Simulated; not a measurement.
# Bi₂Se₃ quintuple layer monolayer: electron bands in an electric field

Bi₂Se₃ quintuple layer monolayer, a = 4.125 Å in the plane. Calculated with the PBE functional (a plane-wave cutoff of 420 eV and 12 × 12 × 1 k-points). The field stands at right angles to the layer. Each panel has its zero at its own valence-band top.

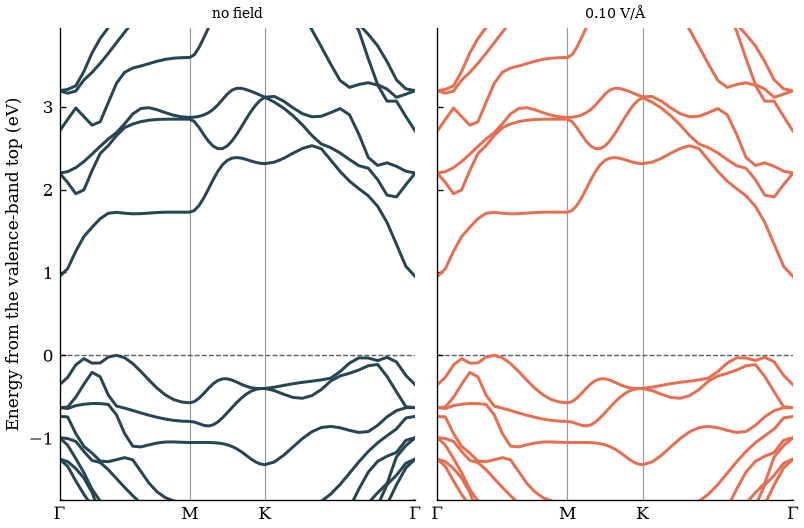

| field | gap on the path (eV) | smallest vertical gap (eV) | valence top | conduction bottom |
| --- | --- | --- | --- | --- |
| no field | 0.95 | 1.31 | between Γ and M (about 44 % of the way from Γ) | Γ |
| 0.10 V/Å | 0.95 | 1.31 | between Γ and M (about 44 % of the way from Γ) | Γ |

The gap on this path changes by less than 0.01 eV. PBE as a rule gives too small a gap, so the measured one is probably larger. Spin–orbit coupling is left out.

What the underlying runs cost (PBE-D3(BJ), Bi2Se3, 5 atoms, k-mesh 12×12×1, cutoff 420 eV), all on 2 threads of Arm Neoverse V2, shared host:

| run | wall time |
| --- | --- |
| SCF, bands and DOS | 32 s |
| SCF and bands | 36 s |
